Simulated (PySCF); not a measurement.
# CH$_{2}$S: frequency calculation

- system: CH$_{2}$S, SMILES C=S
- method: B3LYP/pcSseg-2 displacements along normal modes, gas phase (PySCF 2.14.0)

The input sets isotopic masses.

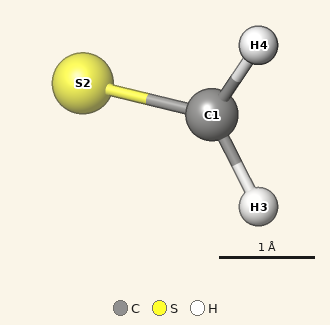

Figure 1. The structure as given in the input (ball-and-stick view, seen at a tilt; atoms are numbered from 1 in the order of the input).

**Input**
```
{"job": {"xc": "B3LYP", "basis": "pcSseg-2", "grid": 2, "temperatures": [250, 400], "kind": "vib", "mass_numbers": [12, 33, 1, 1]}, "charge": 0, "multiplicity": 1}
C     -0.097551     0.011325     0.181514
S      1.449406    -0.082661    -0.244816
H     -0.659028     0.940719     0.124943
H     -0.651891    -0.850292     0.545590
```

The first line tells a small driver script what to run in PySCF; the rest is the geometry in Å.

Run as:
```bash
OMP_NUM_THREADS=1 python <driver script> task.json out
```

**Output**
```
mode    cm-1    km/mol   phi_rrr   E(+)/cm-1  E(-)/cm-1
  1   1005.74     4.31      -0.3     182.48     182.53
  2   1032.82    45.30      -0.3     187.59     187.62
  3   1085.14    13.69     299.6     206.47     184.91
  4   1496.77     4.27     149.9     275.11     264.29
  5   3060.66    31.60    1364.3     602.74     504.68
  6   3140.59     7.04      -2.1     568.41     568.56
```

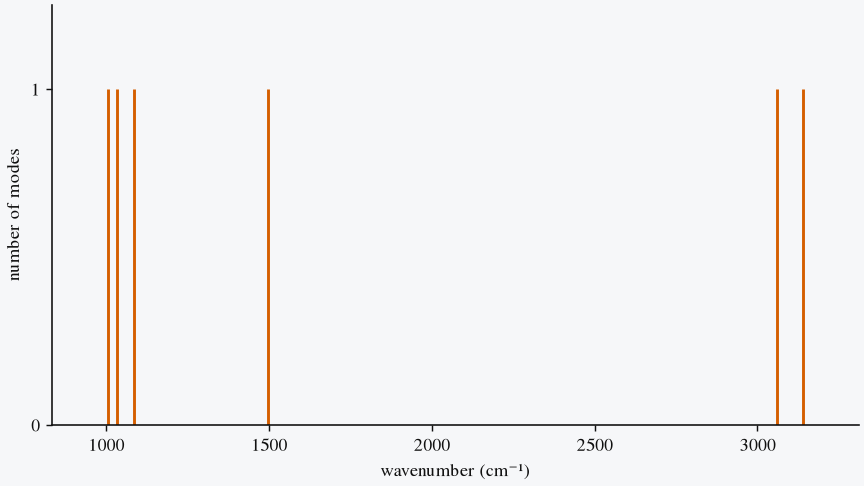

Figure 2. Harmonic vibrational wavenumbers from the force constants; neighbouring modes closer than 10 cm⁻¹ are counted in one stick. 6 modes from 1006 to 3141 cm⁻¹, none imaginary.

**Results in brief**

- outcome: converged
- wavenumbers, lowest and highest: 1006 and 3141 cm⁻¹
- hardware: 1 CPU thread, shared host
- wall time: 22 s
- peak memory: 0.47 GiB

Hardware: one thread of AMD EPYC 9R45. The machine was shared with other jobs.
